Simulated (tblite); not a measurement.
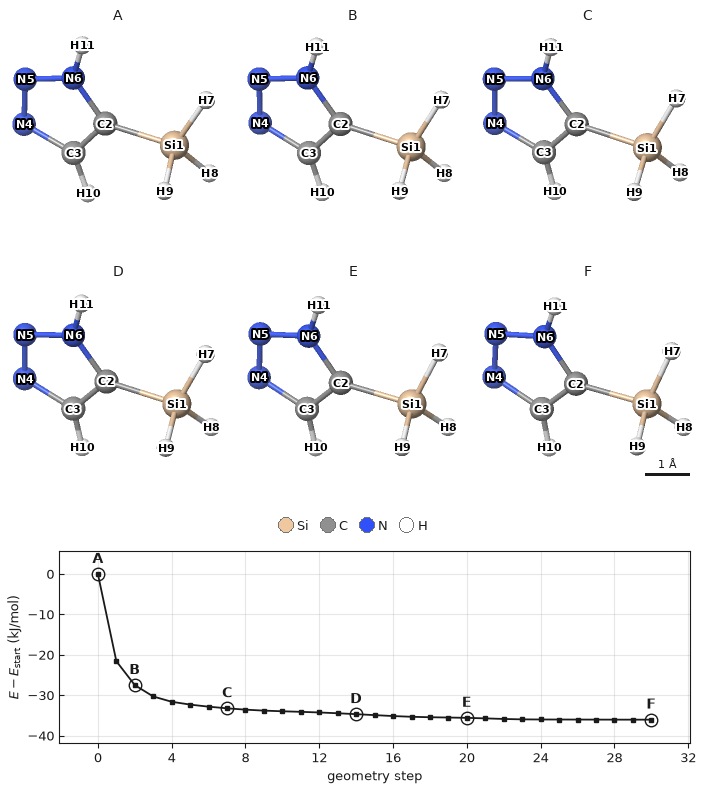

Frames of a relaxation of C2H5N3Si, marked on the history of the run. A ball-and-stick model, seen from a free direction.

All numbers below come from GFN2-xTB geometry optimisation, gas phase (tblite). 

What happens along the run?

Answer. The energy falls by 36.0 kJ/mol in 30 geometry steps. H10 moves most after the best rigid fit: 0.23 Å. By element the largest moves are H 0.23 Å, Si 0.11 Å, C 0.10 Å, N 0.08 Å. Among the contacts that change: Si1–C2 1.805 → 1.871 Å, N6–H11 1.059 → 1.008 Å, N4–N5 1.329 → 1.278 Å, C3–H10 1.108 → 1.070 Å. Among the angles between lasting bonds that change: C2–Si1–H7 114.9° → 107.0°, Si1–C2–C3 125.8° → 133.1°, H8–Si1–H9 105.2° → 111.3°. Cost: 0.14 s on 1 thread of Arm Neoverse V1, on a shared host. From step 0 to 2: Si and N atoms move most (0.06 Å), energy −27.5 kJ/mol. From step 2 to 7: H10 moves most (0.07 Å), energy −5.74 kJ/mol. From step 7 to 14: H10 moves most (0.08 Å), energy −1.45 kJ/mol. From step 14 to 20: H11 moves most (0.06 Å), energy −0.91 kJ/mol. From step 20 to 30: H7 moves most (0.07 Å), energy −0.45 kJ/mol.

```json
{"step": "0", "E − E(0), kJ/mol": "0.00"}
{"step": "1", "E − E(0), kJ/mol": "-21.57"}
{"step": "2", "E − E(0), kJ/mol": "-27.47"}
{"step": "3", "E − E(0), kJ/mol": "-30.28"}
{"step": "4", "E − E(0), kJ/mol": "-31.59"}
{"step": "5", "E − E(0), kJ/mol": "-32.29"}
{"step": "6", "E − E(0), kJ/mol": "-32.80"}
{"step": "7", "E − E(0), kJ/mol": "-33.21"}
{"step": "8", "E − E(0), kJ/mol": "-33.54"}
{"step": "9", "E − E(0), kJ/mol": "-33.78"}
{"step": "10", "E − E(0), kJ/mol": "-33.94"}
{"step": "11", "E − E(0), kJ/mol": "-34.08"}
{"step": "12", "E − E(0), kJ/mol": "-34.23"}
{"step": "13", "E − E(0), kJ/mol": "-34.43"}
{"step": "14", "E − E(0), kJ/mol": "-34.65"}
{"step": "15", "E − E(0), kJ/mol": "-34.89"}
{"step": "16", "E − E(0), kJ/mol": "-35.12"}
{"step": "17", "E − E(0), kJ/mol": "-35.30"}
{"step": "18", "E − E(0), kJ/mol": "-35.41"}
{"step": "19", "E − E(0), kJ/mol": "-35.49"}
{"step": "21", "E − E(0), kJ/mol": "-35.69"}
{"step": "22", "E − E(0), kJ/mol": "-35.84"}
{"step": "23", "E − E(0), kJ/mol": "-35.94"}
{"step": "24", "E − E(0), kJ/mol": "-35.97"}
{"step": "25", "E − E(0), kJ/mol": "-35.98"}
{"step": "26", "E − E(0), kJ/mol": "-35.99"}
{"step": "27", "E − E(0), kJ/mol": "-36.00"}
{"step": "28", "E − E(0), kJ/mol": "-36.01"}
{"step": "29", "E − E(0), kJ/mol": "-36.01"}
{"step": "30", "E − E(0), kJ/mol": "-36.02"}
```
